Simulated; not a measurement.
# BClFH4N: two geometries relaxed

Are the two ends of the reaction (ligand exchange) separate minima, and which lies lower? Each is relaxed from a guess. Meant to form: B1–N5, H8–H2; to break: B1–H2, H8–N5. The start is a guess near the saddle point, from which both ends are pulled out.

Method: RKS PBE/def2-SVP.

**1. The structure to begin with**

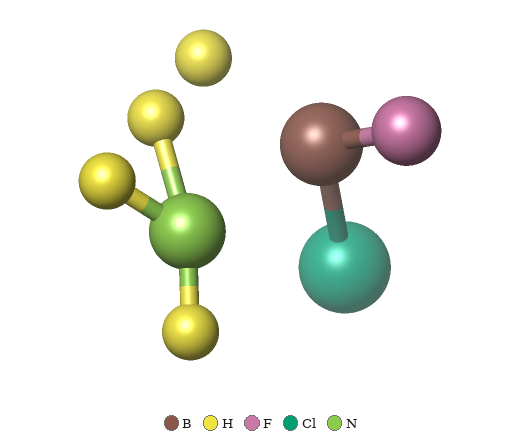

Start, viewed from a chosen angle; boron brown, hydrogen yellow, fluorine pink, chlorine teal, nitrogen green.

Structure file:

```xyz
8

B     0.0000    0.0000    0.0000
H     0.0000    0.0000    1.5400
F     1.1431    0.0000   -0.6600
Cl   -1.6108    0.0000   -0.9300
N    -0.2369   -1.7396    0.5833
H    -0.6522   -2.4652   -0.0683
H     0.0425   -2.0107    1.5692
H    -0.1212   -0.8896    1.5631
```

**2. A restrained relaxation towards end A**

Springs on the bonds that form and break draw the guess towards this end; the thresholds are loose.

The input, input.yaml:

```yaml
crystal:
  periodic: [false, false, false]
  atoms:
    - { symbol: B, position_ang: [0.0, 0.0, 0.0] }
    - { symbol: H, position_ang: [0.0, 0.0, 1.54] }
    - { symbol: F, position_ang: [1.1431, 0.0, -0.66] }
    - { symbol: Cl, position_ang: [-1.6108, 0.0, -0.93] }
    - { symbol: "N", position_ang: [-0.2369, -1.7396, 0.5833] }
    - { symbol: H, position_ang: [-0.6522, -2.4652, -0.0683] }
    - { symbol: H, position_ang: [0.0425, -2.0107, 1.5692] }
    - { symbol: H, position_ang: [-0.1212, -0.8896, 1.5631] }
basis:
  gaussian: { orbitals: def2-SVP }
hamiltonian:
  xc: pbe
relax:
  f_tol: 0.15
  max_steps: 25
  restrain:
    - { distance: [0, 4], at: 2.75, k: 30.0 }
    - { distance: [7, 1], at: 1.86, k: 30.0 }
    - { distance: [0, 1], at: 1.19, k: 30.0 }
    - { distance: [7, 4], at: 1.06, k: 30.0 }
```

Started as:

```sh
$ dft run input.yaml --threads 1 --pin off --max-ram 2048MiB --backend cpu --events-out ev --progress --plain --runs-dir out
```

Output, cut to the lines that bear on the results:

```text
Warning: RAYON_NUM_THREADS=1 ignored (pool sized by the plan → 1); use --threads N
[...]
Functional definition: PBE
[...]
901 factors; their error is unknown
[...]
mean field -17450.75766019 eV, -641.3035154637 hartree, gradient 2.0e-5 eV, S^2 0.000000; 0 other end points of the search recorded, 0 dependent functions left out
[...]
reference -17450.75768997 eV, -641.3035165581 hartree; 21, 21 occupied and 59, 59 virtual orbitals, 901 factors
relax step   1: F+E_penalty+E_count = -17450.75766019 eV  Δ(F+E_penalty+E_count) = +0.000e0 eV  max|allowed force component| = 5.414e0 eV/Å  E_restraint = 28.74571579 eV  max|allowed force component, restraints' pulls added| = 3.214e1 eV/Å  Δτ_max = 0.0000 Å  (29 SCF iters, accepted)
[...]
relax step   4: F+E_penalty+E_count = -17452.74140243 eV  Δ(F+E_penalty+E_count) = -1.363e0 eV  max|allowed force component| = 4.057e0 eV/Å  E_restraint = 0.41745410 eV  max|allowed force component, restraints' pulls added| = 4.057e0 eV/Å  Δτ_max = 0.1951 Å  (35 SCF iters, accepted)
[...]
relax step   7: F+E_penalty+E_count = -17454.64940729 eV  Δ(F+E_penalty+E_count) = -1.130e-1 eV  max|allowed force component| = 1.295e0 eV/Å  E_restraint = 0.01504094 eV  max|allowed force component, restraints' pulls added| = 1.067e0 eV/Å  Δτ_max = 0.1623 Å  (28 SCF iters, accepted)
[...]
relax step  13: F+E_penalty+E_count = -17454.89447760 eV  Δ(F+E_penalty+E_count) = -7.398e-4 eV  max|allowed force component| = 7.423e-1 eV/Å  E_restraint = 0.00805394 eV  max|allowed force component, restraints' pulls added| = 1.453e-1 eV/Å  Δτ_max = 0.0224 Å  (29 SCF iters, accepted)
  distance B 0 - N 4 = 2.7449 Å
  distance H 7 - H 1 = 1.8686 Å
  distance B 0 - H 1 = 1.2019 Å
  distance H 7 - N 4 = 1.0429 Å
901 factors; their error is unknown
mean field -17454.89447760 eV, -641.4555406995 hartree, gradient 5.5e-6 eV, S^2 0.000000; 1 other end points of the search recorded, 0 dependent functions left out
[...]
reference -17454.89450740 eV, -641.4555417945 hartree; 21, 21 occupied and 59, 59 virtual orbitals, 901 factors
Total energy: -17454.89450740 eV, -641.4555417945 hartree
Atom 0 at    -0.013631     0.227406     0.013941 Å, force    -0.061798    -0.148178    -0.142944 eV/Å
Atom 1 at    -0.263190     0.528381     1.150518 Å, force    -0.005326     0.310901     0.131516 eV/Å
Atom 2 at     1.242880     0.039887    -0.373039 Å, force     0.068761     0.012978    -0.026088 eV/Å
Atom 3 at    -1.289566     0.223547    -1.208371 Å, force     0.022717     0.013150    -0.001195 eV/Å
Atom 4 at    -0.331767    -2.231006     1.192735 Å, force    -0.088243     0.487996     0.097866 eV/Å
Atom 5 at    -0.965092    -2.302372     0.385420 Å, force     0.020244     0.017950     0.080436 eV/Å
Atom 6 at     0.628859    -2.314148     0.837840 Å, force    -0.013618     0.047529     0.031916 eV/Å
Atom 7 at    -0.443992    -1.276795     1.598257 Å, force     0.057263    -0.742326    -0.171507 eV/Å
Dipole moment:     0.015087     0.053393    -0.014249 e Å
```

Run time: 36 s. Hardware: 1 thread of Arm Neoverse V1, shared host; peak memory 0.14 GiB.

The steps of the relaxation:

| step | energy from step 1 (eV) | largest force component (eV/Å) |
| --- | --- | --- |
| 1 | 0.0000 | 5.4141 |
| 2 | 0.0003 | 4.5279 |
| 3 | -0.6209 | 5.9519 |
| 4 | -1.9837 | 4.0572 |
| 5 | -3.2316 | 3.7005 |
| 6 | -3.7788 | 2.2514 |
| 7 | -3.8917 | 1.2945 |
| 8 | -4.0358 | 0.7776 |
| 9 | -4.0403 | 1.6432 |
| 10 | -4.0884 | 0.8573 |
| 11 | -4.1247 | 0.7078 |
| 12 | -4.1361 | 0.7414 |
| 13 | -4.1368 | 0.7423 |

Step 1 is the start. Energies and forces in the table leave out the springs, which the log lists apart; the run stops on the force with the springs' pull added.

After: Bond lengths: B1–H2 1.202 Å, B1–F3 1.328 Å, B1–Cl4 1.767 Å, N5–H6 1.029 Å, N5–H7 1.027 Å, N5–H8 1.043 Å. Angles: H2–B1–F3 120.5°, H2–B1–Cl4 120.3°, F3–B1–Cl4 118.8°, H6–N5–H7 107.4°, H6–N5–H8 107.6°, H7–N5–H8 108.0°.

Pairs that crossed the distance rule for bonds on the way: came closer B1–H2, N5–H8; moved apart B1–N5, H2–H8.

**3. Pulling towards end B**

Springs on the bonds that form and break draw the guess towards this end; the thresholds are loose.

input.yaml, as its differences from that of step 2:

```diff
@@ -19,5 +19,5 @@
   restrain:
-    - { distance: [0, 4], at: 2.75, k: 30.0 }
-    - { distance: [7, 1], at: 1.86, k: 30.0 }
-    - { distance: [0, 1], at: 1.19, k: 30.0 }
-    - { distance: [7, 4], at: 1.06, k: 30.0 }
+    - { distance: [0, 4], at: 1.55, k: 30.0 }
+    - { distance: [7, 1], at: 0.66, k: 30.0 }
+    - { distance: [0, 1], at: 2.39, k: 30.0 }
+    - { distance: [7, 4], at: 2.26, k: 30.0 }
```

Started as:

```sh
$ dft run input.yaml --threads 1 --pin off --max-ram 2048MiB --backend cpu --events-out ev --progress --plain --runs-dir out
```

Output:

```text
Warning: RAYON_NUM_THREADS=1 ignored (pool sized by the plan → 1); use --threads N
The last accepted step is kept in <dir> (removed where the run ends without a failure and the disk answers)
Engine: dft, aarch64-unknown-linux-gnu
[... 1 set-up line as earlier in the session ...]
  parameter kappa = 0.804
  parameter beta = 0.06672455060314922
  exchange = pbe_x(kappa = kappa, mu = beta*pi^2/3)
  correlation = pbe_c(beta = beta)
901 factors; their error is unknown
mean field evaluation 1: about -17442.9996 eV, gradient 6.2e1 eV
mean field evaluation 2: about -17383.4403 eV, gradient 1.4e2 eV
mean field evaluation 4: about -17450.3974 eV, gradient 1.4e1 eV
mean field evaluation 8: about -17450.7996 eV, gradient 1.4e-1 eV
mean field evaluation 16: about -17450.7577 eV, gradient 3.7e-4 eV
mean field -17450.75766019 eV, -641.3035154637 hartree, gradient 2.0e-5 eV, S^2 0.000000; 0 other end points of the search recorded, 0 dependent functions left out
the calculation of the forces begins
reference -17450.75768997 eV, -641.3035165581 hartree; 21, 21 occupied and 59, 59 virtual orbitals, 901 factors
relax step   1: F+E_penalty+E_count = -17450.75766019 eV  Δ(F+E_penalty+E_count) = +0.000e0 eV  max|allowed force component| = 5.414e0 eV/Å  E_restraint = 26.79699147 eV  max|allowed force component, restraints' pulls added| = 2.701e1 eV/Å  Δτ_max = 0.0000 Å  (29 SCF iters, accepted)
  distance B 0 - N 4 = 1.8500 Å
  distance H 7 - H 1 = 0.8981 Å
  distance B 0 - H 1 = 1.5400 Å
  distance H 7 - N 4 = 1.3023 Å
these checks for a lower state are left out or cut short: starts, cluster_reference, orbital_swaps, neighbouring_geometries, increment
901 factors; their error is unknown
mean field -17451.78840309 eV, -641.3413945665 hartree, gradient 1.0e-5 eV, S^2 0.000000; 0 other end points of the search recorded, 0 dependent functions left out
the calculation of the forces begins
reference -17451.78843301 eV, -641.3413956661 hartree; 21, 21 occupied and 59, 59 virtual orbitals, 901 factors
relax step   2: F+E_penalty+E_count = -17451.78840309 eV  Δ(F+E_penalty+E_count) = -1.031e0 eV  max|allowed force component| = 6.823e0 eV/Å  E_restraint = 11.78711442 eV  max|allowed force component, restraints' pulls added| = 1.653e1 eV/Å  Δτ_max = 0.1948 Å  (41 SCF iters, accepted)
  distance B 0 - N 4 = 1.7567 Å
  distance H 7 - H 1 = 0.7713 Å
  distance B 0 - H 1 = 1.8497 Å
  distance H 7 - N 4 = 1.5976 Å
these checks for a lower state are left out or cut short: starts, cluster_reference, orbital_swaps, neighbouring_geometries, increment
901 factors; their error is unknown
mean field evaluation 32: about -17453.0394 eV, gradient 1.7e-1 eV
mean field -17453.03946135 eV, -641.3873701097 hartree, gradient 2.3e-5 eV, S^2 0.000000; 0 other end points of the search recorded, 0 dependent functions left out
the calculation of the forces begins
reference -17453.03949057 eV, -641.3873711835 hartree; 21, 21 occupied and 59, 59 virtual orbitals, 901 factors
relax step   3: F+E_penalty+E_count = -17453.03946135 eV  Δ(F+E_penalty+E_count) = -1.251e0 eV  max|allowed force component| = 6.187e0 eV/Å  E_restraint = 3.49310264 eV  max|allowed force component, restraints' pulls added| = 9.993e0 eV/Å  Δτ_max = 0.1950 Å  (33 SCF iters, accepted)
  distance B 0 - N 4 = 1.6374 Å
  distance H 7 - H 1 = 0.6955 Å
  distance B 0 - H 1 = 2.1165 Å
  distance H 7 - N 4 = 1.8738 Å
these checks for a lower state are left out or cut short: starts, cluster_reference, orbital_swaps, neighbouring_geometries, increment
901 factors; their error is unknown
mean field -17454.45155092 eV, -641.4392634443 hartree, gradient 2.4e-5 eV, S^2 0.000000; 0 other end points of the search recorded, 0 dependent functions left out
the calculation of the forces begins
reference -17454.45158044 eV, -641.4392645288 hartree; 21, 21 occupied and 59, 59 virtual orbitals, 901 factors
relax step   4: F+E_penalty+E_count = -17454.45155092 eV  Δ(F+E_penalty+E_count) = -1.412e0 eV  max|allowed force component| = 3.476e0 eV/Å  E_restraint = 0.36136438 eV  max|allowed force component, restraints' pulls added| = 3.758e0 eV/Å  Δτ_max = 0.1948 Å  (33 SCF iters, accepted)
  distance B 0 - N 4 = 1.5160 Å
  distance H 7 - H 1 = 0.6911 Å
  distance B 0 - H 1 = 2.3520 Å
  distance H 7 - N 4 = 2.1167 Å
these checks for a lower state are left out or cut short: starts, cluster_reference, orbital_swaps, neighbouring_geometries, increment
901 factors; their error is unknown
mean field -17455.12896361 eV, -641.4641579013 hartree, gradient 2.4e-5 eV, S^2 0.000000; 0 other end points of the search recorded, 0 dependent functions left out
the calculation of the forces begins
reference -17455.12899294 eV, -641.4641589790 hartree; 21, 21 occupied and 59, 59 virtual orbitals, 901 factors
relax step   5: F+E_penalty+E_count = -17455.12896361 eV  Δ(F+E_penalty+E_count) = -6.774e-1 eV  max|allowed force component| = 2.588e0 eV/Å  E_restraint = 0.14860421 eV  max|allowed force component, restraints' pulls added| = 1.085e0 eV/Å  Δτ_max = 0.1914 Å  (33 SCF iters, accepted)
  distance B 0 - N 4 = 1.4854 Å
  distance H 7 - H 1 = 0.7205 Å
  distance B 0 - H 1 = 2.4238 Å
  distance H 7 - N 4 = 2.2906 Å
these checks for a lower state are left out or cut short: starts, cluster_reference, orbital_swaps, neighbouring_geometries, increment
901 factors; their error is unknown
mean field -17455.35939548 eV, -641.4726261163 hartree, gradient 2.6e-5 eV, S^2 0.000000; 0 other end points of the search recorded, 0 dependent functions left out
the calculation of the forces begins
reference -17455.35942434 eV, -641.4726271771 hartree; 21, 21 occupied and 59, 59 virtual orbitals, 901 factors
relax step   6: F+E_penalty+E_count = -17455.35939548 eV  Δ(F+E_penalty+E_count) = -2.304e-1 eV  max|allowed force component| = 1.993e0 eV/Å  E_restraint = 0.14979121 eV  max|allowed force component, restraints' pulls added| = 7.700e-1 eV/Å  Δτ_max = 0.1948 Å  (32 SCF iters, accepted)
  distance B 0 - N 4 = 1.4849 Å
  distance H 7 - H 1 = 0.7306 Å
  distance B 0 - H 1 = 2.4042 Å
  distance H 7 - N 4 = 2.2836 Å
these checks for a lower state are left out or cut short: starts, cluster_reference, orbital_swaps, neighbouring_geometries, increment
901 factors; their error is unknown
mean field evaluation 64: about -17455.4643 eV, gradient 1.4e-1 eV
mean field -17455.46433120 eV, -641.4764824328 hartree, gradient 2.5e-5 eV, S^2 0.000000; 0 other end points of the search recorded, 0 dependent functions left out
the calculation of the forces begins
reference -17455.46436001 eV, -641.4764834918 hartree; 21, 21 occupied and 59, 59 virtual orbitals, 901 factors
relax step   7: F+E_penalty+E_count = -17455.46433120 eV  Δ(F+E_penalty+E_count) = -1.049e-1 eV  max|allowed force component| = 1.671e0 eV/Å  E_restraint = 0.14835480 eV  max|allowed force component, restraints' pulls added| = 1.260e0 eV/Å  Δτ_max = 0.1949 Å  (33 SCF iters, accepted)
  distance B 0 - N 4 = 1.4790 Å
  distance H 7 - H 1 = 0.7268 Å
  distance B 0 - H 1 = 2.4023 Å
  distance H 7 - N 4 = 2.2753 Å
these checks for a lower state are left out or cut short: starts, cluster_reference, orbital_swaps, neighbouring_geometries, increment
901 factors; their error is unknown
mean field -17455.56985679 eV, -641.4803604269 hartree, gradient 2.5e-5 eV, S^2 0.000000; 0 other end points of the search recorded, 0 dependent functions left out
the calculation of the forces begins
reference -17455.56988567 eV, -641.4803614881 hartree; 21, 21 occupied and 59, 59 virtual orbitals, 901 factors
relax step   8: F+E_penalty+E_count = -17455.56985679 eV  Δ(F+E_penalty+E_count) = -1.055e-1 eV  max|allowed force component| = 2.183e0 eV/Å  E_restraint = 0.14580406 eV  max|allowed force component, restraints' pulls added| = 2.891e-1 eV/Å  Δτ_max = 0.2000 Å  (27 SCF iters, accepted)
  distance B 0 - N 4 = 1.4724 Å
  distance H 7 - H 1 = 0.7193 Å
  distance B 0 - H 1 = 2.3981 Å
  distance H 7 - N 4 = 2.2711 Å
these checks for a lower state are left out or cut short: starts, cluster_reference, orbital_swaps, neighbouring_geometries, increment
901 factors; their error is unknown
mean field -17455.59021230 eV, -641.4811084778 hartree, gradient 8.3e-6 eV, S^2 0.000000; 0 other end points of the search recorded, 0 dependent functions left out
the calculation of the forces begins
reference -17455.59024133 eV, -641.4811095448 hartree; 21, 21 occupied and 59, 59 virtual orbitals, 901 factors
relax step   9: F+E_penalty+E_count = -17455.59021230 eV  Δ(F+E_penalty+E_count) = -2.036e-2 eV  max|allowed force component| = 2.227e0 eV/Å  E_restraint = 0.14758938 eV  max|allowed force component, restraints' pulls added| = 1.199e-1 eV/Å  Δτ_max = 0.1341 Å  (28 SCF iters, accepted)
  distance B 0 - N 4 = 1.4745 Å
  distance H 7 - H 1 = 0.7221 Å
  distance B 0 - H 1 = 2.4028 Å
  distance H 7 - N 4 = 2.2707 Å
these checks for a lower state are left out or cut short: starts, cluster_reference, orbital_swaps, neighbouring_geometries, increment
901 factors; their error is unknown
mean field -17455.61045979 eV, -641.4818525594 hartree, gradient 1.3e-5 eV, S^2 0.000000; 0 other end points of the search recorded, 0 dependent functions left out
the calculation of the forces begins
reference -17455.61048877 eV, -641.4818536246 hartree; 21, 21 occupied and 59, 59 virtual orbitals, 901 factors
relax step  10: F+E_penalty+E_count = -17455.61045979 eV  Δ(F+E_penalty+E_count) = -2.025e-2 eV  max|allowed force component| = 2.069e0 eV/Å  E_restraint = 0.17203879 eV  max|allowed force component, restraints' pulls added| = 7.098e-1 eV/Å  Δτ_max = 0.1691 Å  (28 SCF iters, rejected (line search))
  distance B 0 - N 4 = 1.4725 Å
  distance H 7 - H 1 = 0.7277 Å
  distance B 0 - H 1 = 2.4125 Å
  distance H 7 - N 4 = 2.2793 Å
these checks for a lower state are left out or cut short: starts, cluster_reference, orbital_swaps, neighbouring_geometries, increment
901 factors; their error is unknown
mean field evaluation 96: about -17455.6049 eV, gradient 2.4e-5 eV
mean field -17455.60488195 eV, -641.4816475778 hartree, gradient 2.4e-5 eV, S^2 0.000000; 0 other end points of the search recorded, 0 dependent functions left out
the calculation of the forces begins
reference -17455.60491115 eV, -641.4816486509 hartree; 21, 21 occupied and 59, 59 virtual orbitals, 901 factors
relax step  11: F+E_penalty+E_count = -17455.60488195 eV  Δ(F+E_penalty+E_count) = -1.467e-2 eV  max|allowed force component| = 2.238e0 eV/Å  E_restraint = 0.15380909 eV  max|allowed force component, restraints' pulls added| = 1.309e-1 eV/Å  Δτ_max = 0.0823 Å  (28 SCF iters, accepted)
  distance B 0 - N 4 = 1.4722 Å
  distance H 7 - H 1 = 0.7230 Å
  distance B 0 - H 1 = 2.4000 Å
  distance H 7 - N 4 = 2.2715 Å
901 factors; their error is unknown
mean field -17455.60488195 eV, -641.4816475778 hartree, gradient 2.3e-5 eV, S^2 0.000000; 1 other end points of the search recorded, 0 dependent functions left out
the calculation of the forces begins
reference -17455.60491115 eV, -641.4816486509 hartree; 21, 21 occupied and 59, 59 virtual orbitals, 901 factors
Total energy: -17455.60491115 eV, -641.4816486509 hartree
Atom 0 at    -0.061807    -0.586878    -0.261718 Å, force    -0.133548    -2.237788     0.541766 eV/Å
Atom 1 at    -0.119743     0.392632     1.928549 Å, force     0.474353     1.892841     0.324654 eV/Å
Atom 2 at     1.110451     0.053580    -0.291377 Å, force    -0.054803    -0.039773     0.050986 eV/Å
Atom 3 at    -1.473355     0.155198    -1.042104 Å, force     0.024903     0.010101     0.053384 eV/Å
Atom 4 at    -0.172777    -1.928551     0.334149 Å, force     0.309604     1.748784    -1.061843 eV/Å
Atom 5 at    -1.030463    -2.475240     0.277442 Å, force     0.017457     0.019339    -0.000408 eV/Å
Atom 6 at     0.632322    -2.413941     0.739636 Å, force    -0.126218     0.113183    -0.088527 eV/Å
Atom 7 at    -0.320128    -0.301901     1.912724 Å, force    -0.511749    -1.506687     0.179988 eV/Å
Dipole moment:    -0.016557    -0.499132     0.214742 e Å
```

Wall time 30 s (1 thread of Arm Neoverse V1, shared host); peak memory 0.14 GiB.

The steps of the relaxation:

| step | energy from step 1 (eV) | largest force component (eV/Å) |
| --- | --- | --- |
| 1 | 0.0000 | 5.4141 |
| 2 | -1.0307 | 6.8226 |
| 3 | -2.2818 | 6.1867 |
| 4 | -3.6939 | 3.4763 |
| 5 | -4.3713 | 2.5884 |
| 6 | -4.6017 | 1.9926 |
| 7 | -4.7067 | 1.6710 |
| 8 | -4.8122 | 2.1834 |
| 9 | -4.8326 | 2.2271 |
| 10x | -4.8528 | 2.0691 |
| 11 | -4.8472 | 2.2378 |

Step 1 is the start. 1 step was tried and not accepted (10; marked x where the table lists them). Energies and forces in the table leave out the springs, which the log lists apart; the run stops on the force with the springs' pull added.

After: Bond lengths: B1–F3 1.336 Å, B1–Cl4 1.775 Å, B1–N5 1.472 Å, N5–H6 1.019 Å, N5–H7 1.024 Å, H2–H8 0.723 Å. Angles: F3–B1–Cl4 119.2°, F3–B1–N5 120.8°, Cl4–B1–N5 119.9°, B1–N5–H6 122.0°, B1–N5–H7 122.2°, H6–N5–H7 115.4°.

(Part 1 of 2 ends here.)
